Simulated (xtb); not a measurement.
**One shape, several levels: doublet CH8PSSi2**

We compute a comparison of 3 runs (GFN2-xTB, GFN0-xTB, GFN1-xTB) of doublet CH8PSSi2. 

The calculation is run with xtb 6.7.1.

4 further runs of the same task are left out: 1 for a known fault of the program, 1 that didn't finish, 2 set aside as unsound or not needed.

## (1) The structure to begin with

CH8PSSi2 has 13 atoms, charge 0, and is taken as a doublet. SMILES of the parent species: `CS[SiH-]P[SiH3]`. The coordinates come from a GFN2-xTB relaxation. This is one conformer, not always the lowest. That shape belongs to the parent species and isn't relaxed for this state.

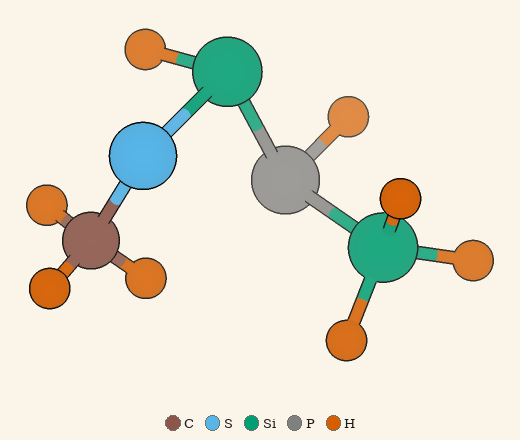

Viewed from a chosen angle; carbon brown, sulfur blue, silicon teal, phosphorus grey, hydrogen orange.

## (2) Energy and gradient at GFN2-xTB (run 1)

struc.tmol reads:

```
$coord
     -3.744756877603      1.018845840092      1.587124280289  c
     -1.445451512726     -0.155297692922      3.825958409179  s
      2.100657354656      1.656855174288      2.362592292791  si
      1.684974299023      1.368558556715     -1.878463356923  p
      2.136883404466     -2.722698503100     -2.275853863671  si
     -3.838090450899      3.070464801814      1.707651012518  h
     -5.573142492224      0.198931469139      2.046157653222  h
     -3.180749218448      0.461490016895     -0.313902406562  h
      1.039897389120      4.283593384779      2.505644560425  h
      4.198121072162      1.929315886937     -2.190872879846  h
      3.886278467077     -3.267336469478     -4.361903635384  h
     -0.327338359308     -3.781549845250     -2.981458701345  h
      3.062735821965     -4.061134825388     -0.032654467434  h
$end
```

Run with:

```bash
$ xtb struc.tmol -c 0 -u 1 --gfn 2 --json --grad --parallel 1 > xtb.out
```

Log:

```text
* xtb version 6.7.1
[...]
          :  # basis functions                  52          :
[...]
          :  # electrons                        31          :
[...]
          :  Hamiltonian                  GFN2-xTB          :
[...]
          :  net charge                          0          :
          :  unpaired electrons                  1          :
[...]
   *** convergence criteria satisfied after 16 iterations ***
[...]
         ::                     SUMMARY                     ::
         :::::::::::::::::::::::::::::::::::::::::::::::::::::
         :: total energy             -15.410211731357 Eh    ::
         :: gradient norm              0.045573172855 Eh/a0 ::
         :: HOMO-LUMO gap              3.133980373957 eV    ::
         ::.................................................::
         :: SCC energy               -15.534378526472 Eh    ::
         :: -> isotropic ES            0.032261870925 Eh    ::
         :: -> anisotropic ES         -0.004499364911 Eh    ::
         :: -> anisotropic XC          0.004905203200 Eh    ::
         :: -> dispersion             -0.012771403085 Eh    ::
         :: repulsion energy           0.124166795115 Eh    ::
         :: add. restraining           0.000000000000 Eh    ::
         :: total charge              -0.000000000000 e     ::
         :::::::::::::::::::::::::::::::::::::::::::::::::::::
[...]
        16        1.0002           -0.3471767              -9.4472 (HOMO)
        17                         -0.2320051              -6.3132 (LUMO)
[...]
     #   Z          covCN         q      C6AA      α(0)
     1   6 c        3.744    -0.028    21.136     6.558
     2  16 s        1.835    -0.363   156.966    21.087
     3  14 si       2.703     0.472   176.130    29.147
     4  15 p        2.840    -0.431   181.181    24.192
     5  14 si       3.694     0.467    98.023    18.964
     6   1 h        0.925     0.045     2.379     2.412
     7   1 h        0.925     0.063     2.162     2.300
     8   1 h        0.925     0.039     2.463     2.454
     9   1 h        0.906    -0.034     3.731     3.022
    10   1 h        0.978     0.011     2.871     2.648
    11   1 h        0.917    -0.090     5.226     3.575
    12   1 h        0.917    -0.086     5.095     3.530
    13   1 h        0.917    -0.066     4.497     3.317
[...]
     #   Z sym  total        # sym  WBO       # sym  WBO       # sym  WBO
 ---------------------------------------------------------------------------
     1   6 c    3.981 --     2 s    1.013     6 h    0.986     7 h    0.978
                             8 h    0.973
     2  16 s    2.071 --     1 c    1.013     3 si   0.894
     3  14 si   2.889 --     4 p    1.036     2 s    0.894     9 h    0.885
     4  15 p    3.325 --     3 si   1.036    10 h    0.979     5 si   0.962
     5  14 si   3.670 --     4 p    0.962    12 h    0.885    11 h    0.881
                            13 h    0.878
     6   1 h    0.998 --     1 c    0.986
     7   1 h    0.996 --     1 c    0.978
     8   1 h    0.998 --     1 c    0.973
     9   1 h    0.997 --     3 si   0.885
    10   1 h    1.000 --     4 p    0.979
    11   1 h    0.991 --     5 si   0.881
[...]
molecular dipole:
                 x           y           z       tot (Debye)
 q only:        0.728      -0.121       0.167
   full:        0.635       0.261      -0.478       2.127
molecular quadrupole (traceless):
[...]
          | TOTAL ENERGY              -15.410211731357 Eh   |
          | GRADIENT NORM               0.045573172855 Eh/α |
          | HOMO-LUMO GAP               3.133980373957 eV   |
           -------------------------------------------------
[...]
```

Standard error:

```text
normal termination of xtb
```

Run time: 0.084 s. Hardware: 1 thread of Intel Xeon Platinum 8175M at 2.50GHz (Skylake/Cascade Lake), shared host.

## (3) Energy and gradient at GFN0-xTB (run 2)

coord reads:

```
$coord angs
    -1.9816400     0.5391500     0.8398700  C
    -0.7649000    -0.0821800     2.0246100  S
     1.1116200     0.8767700     1.2502300  Si
     0.8916500     0.7242100    -0.9940400  P
     1.1307900    -1.4407900    -1.2043300  Si
    -2.0310300     1.6248200     0.9036500  H
    -2.9491800     0.1052700     1.0827800  H
    -1.6831800     0.2442100    -0.1661100  H
     0.5502900     2.2667800     1.3259300  H
     2.2215500     1.0209500    -1.1593600  H
     2.0565300    -1.7290000    -2.3082200  H
    -0.1732200    -2.0011100    -1.5777200  H
     1.6207300    -2.1490600    -0.0172800  H
$end
```

Run with:

```bash
$ xtb coord --gfn 0 --grad -u 1 | tee run.log
```

Log, shortened:

```text
* xtb version 6.7.1
[...]
          :  # basis functions                  60          :
[...]
          :  # electrons                        31          :
[...]
 Zeroth order Hamiltonian       ...        0 min,  0.001 sec (  4.969%)
[...]
         ::                     SUMMARY                     ::
         :::::::::::::::::::::::::::::::::::::::::::::::::::::
         :: total energy             -15.860587950682 Eh    ::
         :: gradient norm              0.052841519616 Eh/a0 ::
         :: HOMO-LUMO gap              1.872422207588 eV    ::
         ::.................................................::
         :: H0 energy                -15.944220406386 Eh    ::
         :: repulsion energy           0.148124832530 Eh    ::
         :: electrostat energy        -0.059525228580 Eh    ::
         :: -> Gsolv                   0.000000000000 Eh    ::
         ::    -> Gsasa                0.000000000000 Eh    ::
         ::    -> Gshift               0.000000000000 Eh    ::
         :: dispersion energy         -0.004967148247 Eh    ::
         :: short-range corr.          0.000000000000 Eh    ::
         :: add. restraining           0.000000000000 Eh    ::
         :: total charge              -0.000000000000 e     ::
         :::::::::::::::::::::::::::::::::::::::::::::::::::::
[...]
        16        1.0000           -0.3346537              -9.1064 (HOMO)
        17                         -0.2658435              -7.2340 (LUMO)
[...]
          | TOTAL ENERGY              -15.860587950682 Eh   |
          | GRADIENT NORM               0.052841519616 Eh/α |
          | HOMO-LUMO GAP               1.872422207588 eV   |
           -------------------------------------------------
[...]
```

Standard error:

```text
normal termination of xtb
```

It took 0.076 s on 1 thread of Intel Xeon Platinum 8175M at 2.50GHz (Skylake/Cascade Lake), shared host.

## (4) Energy and forces at GFN1-xTB (run 3)

input.xyz reads:

```xyz
13
CH8PSSi2
C     -1.981640     0.539150     0.839870
S     -0.764900    -0.082180     2.024610
Si     1.111620     0.876770     1.250230
P      0.891650     0.724210    -0.994040
Si     1.130790    -1.440790    -1.204330
H     -2.031030     1.624820     0.903650
H     -2.949180     0.105270     1.082780
H     -1.683180     0.244210    -0.166110
H      0.550290     2.266780     1.325930
H      2.221550     1.020950    -1.159360
H      2.056530    -1.729000    -2.308220
H     -0.173220    -2.001110    -1.577720
H      1.620730    -2.149060    -0.017280
```

Run with:

```bash
$ xtb input.xyz --gfn 1 --grad --uhf 1 > xtb.out
```

Log:

```text
* xtb version 6.7.1
[...]
          :  # basis functions                  60          :
[...]
          :  # electrons                        31          :
[...]
          :  Hamiltonian                  GFN1-xTB          :
[...]
          :  net charge                          0          :
          :  unpaired electrons                  1          :
[...]
   *** convergence criteria satisfied after 11 iterations ***
[...]
         ::                     SUMMARY                     ::
         :::::::::::::::::::::::::::::::::::::::::::::::::::::
         :: total energy             -16.444392498062 Eh    ::
         :: gradient norm              0.060614254150 Eh/a0 ::
         :: HOMO-LUMO gap              3.332570385188 eV    ::
         ::.................................................::
         :: SCC energy               -16.564871101757 Eh    ::
         :: -> electrostatic           0.008477452939 Eh    ::
         :: repulsion energy           0.127680463233 Eh    ::
         :: dispersion energy         -0.007201859538 Eh    ::
         :: halogen bond corr.         0.000000000000 Eh    ::
         :: add. restraining           0.000000000000 Eh    ::
         :: total charge              -0.000000000000 e     ::
         :::::::::::::::::::::::::::::::::::::::::::::::::::::
[...]
        16        1.0000           -0.3413886              -9.2897 (HOMO)
        17                         -0.2189189              -5.9571 (LUMO)
[...]
     #   Z sym  total        # sym  WBO       # sym  WBO       # sym  WBO
 ---------------------------------------------------------------------------
     1   6 C    3.987 --     6 H    0.991     7 H    0.986     8 H    0.981
                             2 S    0.950
     2  16 S    2.289 --     3 Si   1.212     1 C    0.950
     3  14 Si   3.613 --     2 S    1.212     4 P    1.128     9 H    0.928
                             5 Si   0.194
     4  15 P    3.390 --     5 Si   1.187     3 Si   1.128    10 H    0.884
     5  14 Si   4.272 --     4 P    1.187    12 H    0.932    11 H    0.930
                            13 H    0.923     3 Si   0.194
     6   1 H    1.011 --     1 C    0.991
     7   1 H    1.015 --     1 C    0.986
     8   1 H    1.017 --     1 C    0.981
     9   1 H    1.005 --     3 Si   0.928
    10   1 H    1.005 --     4 P    0.884
[...]
          | TOTAL ENERGY              -16.444392498062 Eh   |
          | GRADIENT NORM               0.060614254150 Eh/α |
          | HOMO-LUMO GAP               3.332570385188 eV   |
           -------------------------------------------------
[...]
```

Standard error:

```text
normal termination of xtb
```

Wall time 0.11 s (1 thread of Intel Xeon Platinum 8175M at 2.50GHz (Skylake/Cascade Lake), shared host).

## (5) All runs side by side

```
run     level  energy (Eh)  dipole moment (D)  HOMO energy (eV)  LUMO energy (eV)  wall time
  1  GFN2-xTB   -15.410212               2.13             -9.45             -6.31    0.084 s
  2  GFN0-xTB   -15.860588               3.34             -9.11             -7.23    0.076 s
  3  GFN1-xTB   -16.444392               2.14             -9.29             -5.96     0.11 s
```

## (6) Outcome

| quantity | value |
| --- | --- |
| run 3: total energy | -16.44439 Eh |
| run 3: dipole moment | 2.14 D |
| run 3: HOMO energy (partly filled) | -9.29 eV |
| run 3: LUMO energy | -5.96 eV |
| run 3: dispersion energy | -18.91 kJ/mol |
| run 3: largest force on an atom | 2.423 eV/Å |

In words: The dipole moment (its size) runs from 2.13 D (GFN2-xTB) to 3.34 D (GFN0-xTB). Force-field and semi-empirical energies have zeros of their own, so their totals don't compare. All runs together took 0.27 s, the longest 0.11 s.
